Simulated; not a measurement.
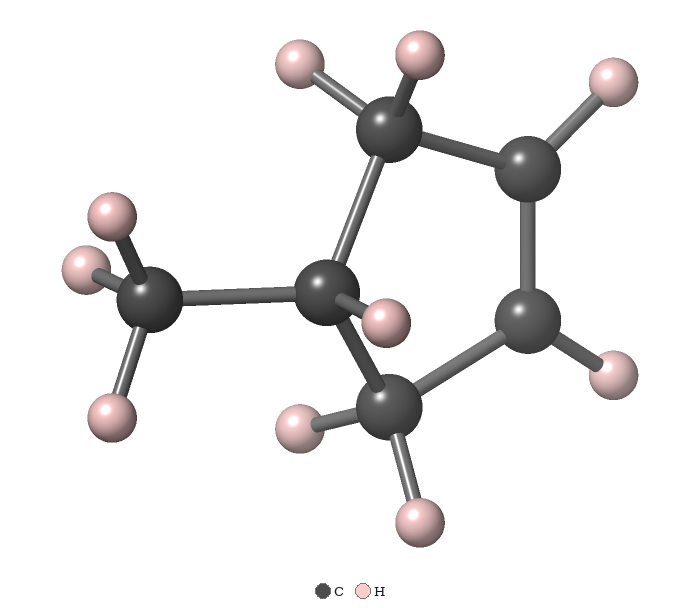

The structure as it stands in the input.

The calculation was set up as follows.

```yaml
crystal:
  periodic: [false, false, false]
  atoms:
    - {symbol: C, position_ang: [-0.353340, -0.602019, 1.797736]}
    - {symbol: C, position_ang: [0.222303, 0.136601, 0.606384]}
    - {symbol: C, position_ang: [0.903480, -0.766697, -0.438241]}
    - {symbol: C, position_ang: [0.656175, -0.047398, -1.730889]}
    - {symbol: C, position_ang: [-0.276177, 0.889739, -1.600235]}
    - {symbol: C, position_ang: [-0.806467, 0.951884, -0.198658]}
    - {symbol: H, position_ang: [0.419772, -1.158628, 2.334119]}
    - {symbol: H, position_ang: [-1.117450, -1.317213, 1.478220]}
    - {symbol: H, position_ang: [-0.818648, 0.086781, 2.507874]}
    - {symbol: H, position_ang: [0.981467, 0.842140, 0.963215]}
    - {symbol: H, position_ang: [1.964925, -0.923265, -0.224355]}
    - {symbol: H, position_ang: [0.442505, -1.764384, -0.462069]}
    - {symbol: H, position_ang: [1.153681, -0.304266, -2.659134]}
    - {symbol: H, position_ang: [-0.651235, 1.510182, -2.406156]}
    - {symbol: H, position_ang: [-1.804481, 0.493900, -0.147145]}
    - {symbol: H, position_ang: [-0.916531, 1.972642, 0.179336]}
basis:
  gaussian: {orbitals: def2-SVP}
hamiltonian: {xc: {name: revPBE}}
md: {timestep: 1 fs, n_steps: 20, ensemble: nvt_nose_hoover, temperature: 1000, initial_velocities: maxwell_boltzmann, seed: 902}
```

It was started with:

```sh
dft run in.yaml --threads 2 --pin off --events-out ev --progress --plain --max-ram 31744MiB --backend cpu
```

Output (its end):

```
mean field -6377.24467295 eV, -234.3594190792 hartree, gradient 1.1e-5 eV, S^2 0.000000; 1 other end points of the search recorded, 0 dependent functions left out
the calculation of the forces begins
reference -6377.24471654 eV, -234.3594206811 hartree; 23, 23 occupied and 111, 111 virtual orbitals, 1528 factors
md step    20: t =    20.00 fs  T =   451.7 K  F+E_penalty+E_count = -6377.24467295 eV  E_kin = 0.817420 eV  conserved = -6376.44383133 eV  (50 SCF iters)
Total energy: -6377.24471654 eV, -234.3594206811 hartree
Atom 0 at    -0.328567    -0.728188     1.777649 Å, force    -0.851035     0.736465     0.144955 eV/Å
Atom 1 at     0.236991     0.232838     0.654787 Å, force     0.018108    -1.447605    -0.353238 eV/Å
Atom 2 at     0.919966    -0.778238    -0.409666 Å, force     2.761270     1.732652     1.497850 eV/Å
Atom 3 at     0.662031    -0.095551    -1.731258 Å, force    -0.418913     0.713459    -0.898327 eV/Å
Atom 4 at    -0.329159     0.834213    -1.687141 Å, force     0.727599     0.103972     3.799158 eV/Å
Atom 5 at    -0.785963     1.112280    -0.204317 Å, force    -0.936723    -1.073184     1.161077 eV/Å
Atom 6 at     0.387396    -1.199903     2.514080 Å, force    -0.018085     0.552057    -0.651805 eV/Å
Atom 7 at    -0.921602    -1.580207     1.342109 Å, force     0.333572     0.404513    -0.047596 eV/Å
Atom 8 at    -1.080231    -0.161220     2.368942 Å, force     0.083381    -0.048212     0.322221 eV/Å
Atom 9 at     0.957979     1.005881     1.066623 Å, force    -0.070674    -0.946222    -0.170138 eV/Å
Atom 10 at     2.072820    -0.998240     0.015397 Å, force    -2.426883     0.506272    -1.547456 eV/Å
Atom 11 at     0.419753    -1.745738    -0.423977 Å, force    -0.292864    -0.658321     0.181079 eV/Å
Atom 12 at     1.062315    -0.299437    -2.740982 Å, force     0.286650    -0.616567     0.262775 eV/Å
Atom 13 at    -0.811106     1.367436    -2.451773 Å, force    -0.553149     0.846326    -1.789782 eV/Å
Atom 14 at    -1.855518     0.740452    -0.045618 Å, force     0.620515    -0.165595    -0.352399 eV/Å
Atom 15 at    -0.927230     2.127242     0.348589 Å, force     0.737232    -0.640010    -1.558372 eV/Å
Dipole moment:    -0.050207    -0.017743     0.030927 e Å
```

Self-consistency was reached.

The calculation behind this (16 atoms in its input) took 1.7 min of wall time on 2 threads of AMD EPYC 7R13. The host was shared with other jobs. The program was a development build.
